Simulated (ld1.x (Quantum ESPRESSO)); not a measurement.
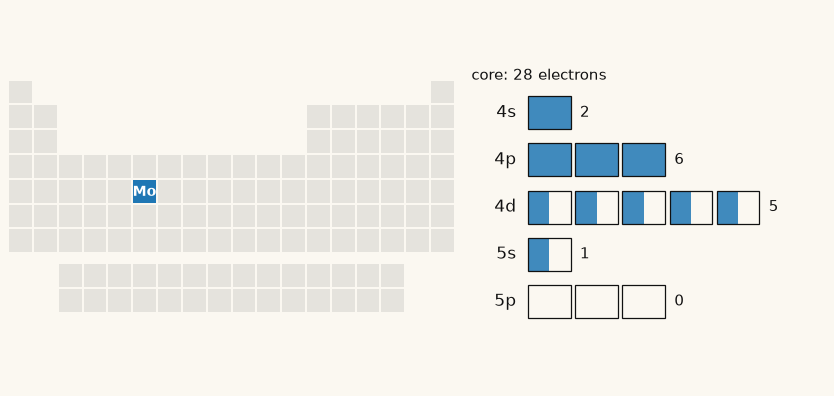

Left, the place of molybdenum in the periodic table; right, the valence shells of the reference configuration: a box for each of the 2l + 1 orbitals, shaded by the share of the shell that is filled, with the electron count at the right.

## Pseudopotential generation for Mo (part 1 of 2)

Molybdenum (Mo, Z = 42), core [Ar] 3d10, reference valence 4s2 4p6 4d5 5s1 5p0, valence charge 14. Computed at this level: ultrasoft potential, PBEsol, scalar-relativistic, made with ld1.x (Quantum ESPRESSO) 7.5.

## Input
```
 &input
   title='Mo', zed=42., rel=1, dft='PBESOL', iswitch=3,
   config='[Kr] 4d5 5s1 5p0',
   nld=3, rlderiv=2.45, eminld=-7.0, emaxld=5.0, deld=0.02
 /
 &inputp
   pseudotype=3, tm=.true., lloc=-1, rcloc=2.15,
   nlcc=.false.,
   which_augfun='PSQ', rmatch_augfun=1.80,
   file_pseudopw='Mo.UPF', file_wfcaegen='ae.wfc', file_wfcncgen='nc.wfc', file_beta='beta', file_chi='chi', file_wfcusgen='us.wfc'
 /
6
4S  1  0   2.00   0.00  1.70  2.15  0.0
5S  2  0   1.00   0.00  1.70  2.15  0.0
4P  2  1   6.00   0.00  1.65  2.25  0.0
5P  3  1   0.00   0.00  1.65  2.25  0.0
4D  3  2   5.00   0.00  1.85  2.20  0.0
4D  3  2   0.00   0.45  1.85  2.20  0.0
 &test
   configts(1)='4s2 4p6 4d5 5s1 5p0'
 /
```

## Input of the test run
```
 &input
   title='Mo', zed=42., rel=1, dft='PBESOL', iswitch=2,
   config='[Kr] 4d5 5s1 5p0'
 /
 &test
   file_pseudo='Mo.UPF', nconf=8,
   configts(1)='4s2 4p6 4d5 5s1 5p0',
   configts(2)='4s2 4p6 4d5 5s0 5p0',
   configts(3)='4s2 4p6 4d4 5s0 5p0',
   configts(4)='4s2 4p6 4d3 5s0 5p0',
   configts(5)='4s2 4p6 4d5 5s0.5 5p0',
   configts(6)='4s2 4p6 4d4 5s2 5p0',
   configts(7)='4s2 4p6 4d6 5s0 5p0',
   configts(8)='4s2 4p5 4d5 5s1 5p0'
 /
```

Run as:
```bash
ld1.x < Mo.in > Mo.out
```

## The program's output
```
     Program LD1 v.7.5
     --------------------------- All-electron run ----------------------------

     Mo
     scalar relativistic calculation

     atomic number is 42.00
     dft =PBESOL   lsd =0 sic =0 latt =0  beta=0.20 tr2=1.0E-14
     Exchange-correlation= PBESOL
                           (   1   4  10   8   0   0   0)
     mesh =1229 r(mesh) = 100.71859 a.u. xmin = -7.00 dx = 0.01250
     1 Ry =  13.60569312 eV, c = 137.03599908

     n l     nl                  e(Ry)          e(Ha)          e(eV)
     1 0     1S 1( 2.00)     -1456.0281      -728.0141    -19810.2720
     2 0     2S 1( 2.00)      -205.6538      -102.8269     -2798.0630
     2 1     2P 1( 6.00)      -183.8881       -91.9441     -2501.9257
     3 0     3S 1( 2.00)       -34.9849       -17.4924      -475.9934
     3 1     3P 1( 6.00)       -27.8537       -13.9268      -378.9688
     4 0     4S 1( 2.00)        -4.7261        -2.3630       -64.3016
     4 1     4P 1( 6.00)        -2.8264        -1.4132       -38.4556
     3 2     3D 1(10.00)       -16.2421        -8.1210      -220.9849
     4 2     4D 1( 5.00)        -0.2770        -0.1385        -3.7689
     5 0     5S 1( 1.00)        -0.3027        -0.1514        -4.1187
     5 1     5P 1( 0.00)        -0.0743        -0.0372        -1.0109

     final scf error:  6.4E-15 reached in  28 iterations

     Etot =   -8092.877416 Ry,   -4046.438708 Ha, -110109.206599 eV

     Ekin =    8343.784045 Ry,    4171.892022 Ha,  113522.965195 eV
     Encl =  -19508.780444 Ry,   -9754.390222 Ha, -265430.479923 eV
     Eh   =    3314.617623 Ry,    1657.308811 Ha,   45097.670196 eV
     Exc  =    -242.498639 Ry,    -121.249320 Ha,   -3299.362067 eV

     normalization and overlap integrals

     s(1S/1S) =  1.000000  <r> =   0.0352  <r2> =    0.0017  r(max) =   0.0229
     s(2S/2S) =  1.000000  <r> =   0.1538  <r2> =    0.0279  r(max) =   0.1303
     s(2P/2P) =  1.000000  <r> =   0.1340  <r2> =    0.0219  r(max) =   0.1041
     s(3S/3S) =  1.000000  <r> =   0.4292  <r2> =    0.2110  r(max) =   0.3819
     s(3P/3P) =  1.000000  <r> =   0.4308  <r2> =    0.2161  r(max) =   0.3771
     s(4S/4S) =  1.000000  <r> =   1.1072  <r2> =    1.3910  r(max) =   0.9874
     s(4P/4P) =  1.000000  <r> =   1.2378  <r2> =    1.7605  r(max) =   1.0643
     s(3D/3D) =  1.000000  <r> =   0.4154  <r2> =    0.2076  r(max) =   0.3206
     s(4D/4D) =  1.000000  <r> =   2.0000  <r2> =    5.0686  r(max) =   1.3838
     s(5S/5S) =  1.000000  <r> =   3.5661  <r2> =   14.6534  r(max) =   2.9295
     s(5P/5P) =  1.000000  <r> =   5.3178  <r2> =   33.6723  r(max) =   4.0545

     ------------------------ End of All-electron run ------------------------

     --------------------- Generating US pseudopotential ---------------------

      Generating local potential from pseudized AE potential:
      Matching radius rcloc =   2.1500

      Local pseudo, rcloc= 2.143 Estimated cut-off energy=     5.46 Ry
      Wfc-us  4S rcutus= 2.143  Estimated cut-off energy=    12.48 Ry
      Wfc-us  5S rcutus= 2.143  Estimated cut-off energy=    25.53 Ry
      Wfc-us  4P rcutus= 2.253  Estimated cut-off energy=    17.15 Ry
      Wfc-us  5P rcutus= 2.253  Estimated cut-off energy=    32.20 Ry
      Wfc-us  4D rcutus= 2.198  Estimated cut-off energy=    23.85 Ry
      Wfc-us  4D rcutus= 2.198  Estimated cut-off energy=    29.06 Ry

     Q pseudized with Bessel functions
     Expected ecutrho=     130.7240 due to l1=  2   l2=  2

     ------------------- End of pseudopotential generation -------------------

     --------------------------- All-electron run ----------------------------

     Mo
     scalar relativistic calculation

     atomic number is 42.00
     dft =PBESOL   lsd =0 sic =0 latt =0  beta=0.20 tr2=1.0E-14
     Exchange-correlation= PBESOL
                           (   1   4  10   8   0   0   0)
     mesh =1229 r(mesh) = 100.71859 a.u. xmin = -7.00 dx = 0.01250
     1 Ry =  13.60569312 eV, c = 137.03599908

     n l     nl                  e(Ry)          e(Ha)          e(eV)
     1 0     1S 1( 2.00)     -1456.0281      -728.0141    -19810.2720
     2 0     2S 1( 2.00)      -205.6538      -102.8269     -2798.0630
     2 1     2P 1( 6.00)      -183.8881       -91.9441     -2501.9257
     3 0     3S 1( 2.00)       -34.9849       -17.4924      -475.9934
     3 1     3P 1( 6.00)       -27.8537       -13.9268      -378.9688
     4 0     4S 1( 2.00)        -4.7261        -2.3630       -64.3016
     4 1     4P 1( 6.00)        -2.8264        -1.4132       -38.4556
     3 2     3D 1(10.00)       -16.2421        -8.1210      -220.9849
     4 2     4D 1( 5.00)        -0.2770        -0.1385        -3.7689
     5 0     5S 1( 1.00)        -0.3027        -0.1514        -4.1187
     5 1     5P 1( 0.00)        -0.0743        -0.0372        -1.0109

     final scf error:  6.4E-15 reached in  28 iterations

     Etot =   -8092.877416 Ry,   -4046.438708 Ha, -110109.206599 eV

     Ekin =    8343.784045 Ry,    4171.892022 Ha,  113522.965195 eV
     Encl =  -19508.780444 Ry,   -9754.390222 Ha, -265430.479923 eV
     Eh   =    3314.617623 Ry,    1657.308811 Ha,   45097.670196 eV
     Exc  =    -242.498639 Ry,    -121.249320 Ha,   -3299.362067 eV

     normalization and overlap integrals

     s(1S/1S) =  1.000000  <r> =   0.0352  <r2> =    0.0017  r(max) =   0.0229
     s(2S/2S) =  1.000000  <r> =   0.1538  <r2> =    0.0279  r(max) =   0.1303
     s(2P/2P) =  1.000000  <r> =   0.1340  <r2> =    0.0219  r(max) =   0.1041
     s(3S/3S) =  1.000000  <r> =   0.4292  <r2> =    0.2110  r(max) =   0.3819
     s(3P/3P) =  1.000000  <r> =   0.4308  <r2> =    0.2161  r(max) =   0.3771
     s(4S/4S) =  1.000000  <r> =   1.1072  <r2> =    1.3910  r(max) =   0.9874
     s(4P/4P) =  1.000000  <r> =   1.2378  <r2> =    1.7605  r(max) =   1.0643
     s(3D/3D) =  1.000000  <r> =   0.4154  <r2> =    0.2076  r(max) =   0.3206
     s(4D/4D) =  1.000000  <r> =   2.0000  <r2> =    5.0686  r(max) =   1.3838
     s(5S/5S) =  1.000000  <r> =   3.5661  <r2> =   14.6534  r(max) =   2.9295
     s(5P/5P) =  1.000000  <r> =   5.3178  <r2> =   33.6723  r(max) =   4.0545

     ------------------------ End of All-electron run ------------------------

     Computing logarithmic derivative in   2.44391
     Computing logarithmic derivative in   2.44391
     Computing the partial wave expansion
     R is outside the sphere for l=    0 j= 0.00
     R is outside the sphere for l=    0 j= 0.00
     R is outside the sphere for l=    1 j= 0.00
     R is outside the sphere for l=    1 j= 0.00
     R is outside the sphere for l=    2 j= 0.00
     R is outside the sphere for l=    2 j= 0.00

     ---------------------- Testing the pseudopotential ----------------------

     Mo
     scalar relativistic calculation

     atomic number is 42.00   valence charge is 14.00
     dft =PBESOL   lsd =0 sic =0 latt =0  beta=0.20 tr2=1.0E-14
     mesh =1229 r(mesh) = 100.71859 xmin = -7.00 dx = 0.01250

     n l     nl             e AE (Ry)        e PS (Ry)    De AE-PS (Ry)
     1 0     4S   1( 2.00)       -4.72608       -4.72607       -0.00001
     2 1     4P   1( 6.00)       -2.82644       -2.82643       -0.00001
     3 2     4D   1( 5.00)       -0.27701       -0.27700       -0.00000
     2 0     5S   1( 1.00)       -0.30272       -0.30271       -0.00000
     3 1     5P   1( 0.00)       -0.07430       -0.07430       -0.00000

     eps = 8.1E-15  iter = 67

     Etot =   -8092.877416 Ry,   -4046.438708 Ha, -110109.206599 eV
     Etotps =  -136.443926 Ry,     -68.221963 Ha,   -1856.414181 eV

     Ekin =      28.970339 Ry,      14.485170 Ha,     394.161546 eV
     Encl =    -264.976733 Ry,    -132.488366 Ha,   -3605.192111 eV
     Ehrt =     112.963846 Ry,      56.481923 Ha,    1536.951418 eV
     Ecxc =     -15.020912 Ry,      -7.510456 Ha,    -204.369922 eV
     Epseu=       1.619534 Ry,       0.809767 Ha,      22.034889 eV

     ---------------------- End of pseudopotential test ----------------------
```

## Output of the test run (extracts)
```
     ---------------------- Testing the pseudopotential ----------------------

     Mo
     scalar relativistic calculation

     atomic number is 42.00   valence charge is 14.00
     dft =PBESOL   lsd =0 sic =0 latt =0  beta=0.20 tr2=1.0E-14
     mesh =1229 r(mesh) = 100.71859 xmin = -7.00 dx = 0.01250

     n l     nl             e AE (Ry)        e PS (Ry)    De AE-PS (Ry)
     1 0     4S   1( 2.00)       -4.72608       -4.72607       -0.00001
     2 1     4P   1( 6.00)       -2.82644       -2.82643       -0.00001
     3 2     4D   1( 5.00)       -0.27701       -0.27700       -0.00000
     2 0     5S   1( 1.00)       -0.30272       -0.30271       -0.00000
     3 1     5P   1( 0.00)       -0.07430       -0.07430       -0.00000

     eps = 6.8E-15  iter =161

     Etot =   -8092.877416 Ry,   -4046.438708 Ha, -110109.206599 eV
     Etotps =  -136.443926 Ry,     -68.221963 Ha,   -1856.414181 eV

     Ekin =      28.970339 Ry,      14.485170 Ha,     394.161546 eV
     Encl =    -264.976733 Ry,    -132.488366 Ha,   -3605.192111 eV
     Ehrt =     112.963846 Ry,      56.481923 Ha,    1536.951418 eV
     Ecxc =     -15.020912 Ry,      -7.510456 Ha,    -204.369922 eV
     Epseu=       1.619534 Ry,       0.809767 Ha,      22.034889 eV

     ---------------------- End of pseudopotential test ----------------------

     ---------------------- Testing the pseudopotential ----------------------

     Mo
     scalar relativistic calculation

     atomic number is 42.00   valence charge is 14.00
     dft =PBESOL   lsd =0 sic =0 latt =0  beta=0.20 tr2=1.0E-14
     mesh =1229 r(mesh) = 100.71859 xmin = -7.00 dx = 0.01250

     n l     nl             e AE (Ry)        e PS (Ry)    De AE-PS (Ry)
     1 0     4S   1( 2.00)       -5.22238       -5.22592        0.00354
     2 1     4P   1( 6.00)       -3.32554       -3.32711        0.00157
     3 2     4D   1( 5.00)       -0.76543       -0.76462       -0.00080
     2 0     5S   1( 0.00)       -0.72019       -0.72099        0.00080
     3 1     5P   1( 0.00)       -0.42719       -0.42620       -0.00099

     eps = 7.8E-15  iter =142

     Etot =   -8092.369957 Ry,   -4046.184978 Ha, -110102.302271 eV
     Etotps =  -135.936022 Ry,     -67.968011 Ha,   -1849.503797 eV
     dEtot_ae =       0.507459 Ry
     dEtot_ps =       0.507904 Ry,   Delta E=      -0.000445 Ry

     Ekin =      27.035174 Ry,      13.517587 Ha,     367.832279 eV
     Encl =    -258.022770 Ry,    -129.011385 Ha,   -3510.578629 eV
     Ehrt =     106.231889 Ry,      53.115944 Ha,    1445.358476 eV
     Ecxc =     -14.768508 Ry,      -7.384254 Ha,    -200.935793 eV
     Epseu=       3.588194 Ry,       1.794097 Ha,      48.819869 eV

     ---------------------- End of pseudopotential test ----------------------

     ---------------------- Testing the pseudopotential ----------------------

     Mo
     scalar relativistic calculation

     atomic number is 42.00   valence charge is 14.00
     dft =PBESOL   lsd =0 sic =0 latt =0  beta=0.20 tr2=1.0E-14
     mesh =1229 r(mesh) = 100.71859 xmin = -7.00 dx = 0.01250

     n l     nl             e AE (Ry)        e PS (Ry)    De AE-PS (Ry)
     1 0     4S   1( 2.00)       -6.07718       -6.07000       -0.00718  !
     2 1     4P   1( 6.00)       -4.16755       -4.16297       -0.00458
     3 2     4D   1( 4.00)       -1.52975       -1.52953       -0.00022
     2 0     5S   1( 0.00)       -1.29448       -1.29397       -0.00051
     3 1     5P   1( 0.00)       -0.92164       -0.92682        0.00518  !

     eps = 4.5E-13  iter =201

     Etot =   -8091.234030 Ry,   -4045.617015 Ha, -110086.847205 eV
     Etotps =  -134.800478 Ry,     -67.400239 Ha,   -1834.053935 eV
     dEtot_ae =       1.643385 Ry
     dEtot_ps =       1.643448 Ry,   Delta E=      -0.000063 Ry

     Ekin =      26.116024 Ry,      13.058012 Ha,     355.326615 eV
     Encl =    -246.075984 Ry,    -123.037992 Ha,   -3348.034317 eV
     Ehrt =      95.871841 Ry,      47.935921 Ha,    1304.402853 eV
     Ecxc =     -14.052558 Ry,      -7.026279 Ha,    -191.194795 eV
     Epseu=       3.340198 Ry,       1.670099 Ha,      45.445708 eV

     ---------------------- End of pseudopotential test ----------------------

     ---------------------- Testing the pseudopotential ----------------------

     Mo
     scalar relativistic calculation

     atomic number is 42.00   valence charge is 14.00
     dft =PBESOL   lsd =0 sic =0 latt =0  beta=0.20 tr2=1.0E-14
     mesh =1229 r(mesh) = 100.71859 xmin = -7.00 dx = 0.01250

     n l     nl             e AE (Ry)        e PS (Ry)    De AE-PS (Ry)
     1 0     4S   1( 2.00)       -7.07257       -7.04830       -0.02426  !
     2 1     4P   1( 6.00)       -5.14281       -5.12682       -0.01599  !
     3 2     4D   1( 3.00)       -2.41670       -2.41292       -0.00378
     2 0     5S   1( 0.00)       -1.95093       -1.94741       -0.00352
     3 1     5P   1( 0.00)       -1.50442       -1.53139        0.02697  !

     eps = 2.7E-14  iter =201

     Etot =   -8089.269817 Ry,   -4044.634908 Ha, -110060.122714 eV
     Etotps =  -132.837684 Ry,     -66.418842 Ha,   -1807.348762 eV
     dEtot_ae =       3.607599 Ry
     dEtot_ps =       3.606242 Ry,   Delta E=       0.001357 Ry

     Ekin =      25.143133 Ry,      12.571566 Ha,     342.089748 eV
     Encl =    -232.172208 Ry,    -116.086104 Ha,   -3158.863820 eV
     Ehrt =      84.774611 Ry,      42.387305 Ha,    1153.417336 eV
     Ecxc =     -13.176993 Ry,      -6.588496 Ha,    -179.282123 eV
     Epseu=       2.593774 Ry,       1.296887 Ha,      35.290097 eV

     ---------------------- End of pseudopotential test ----------------------
```

(Continued in part 2.) Outcome of the run: generated, but the overlap operator is not positive, so unusable.

Cost: the calculation behind this took 8.8 s of wall time on one thread (processor not recorded).
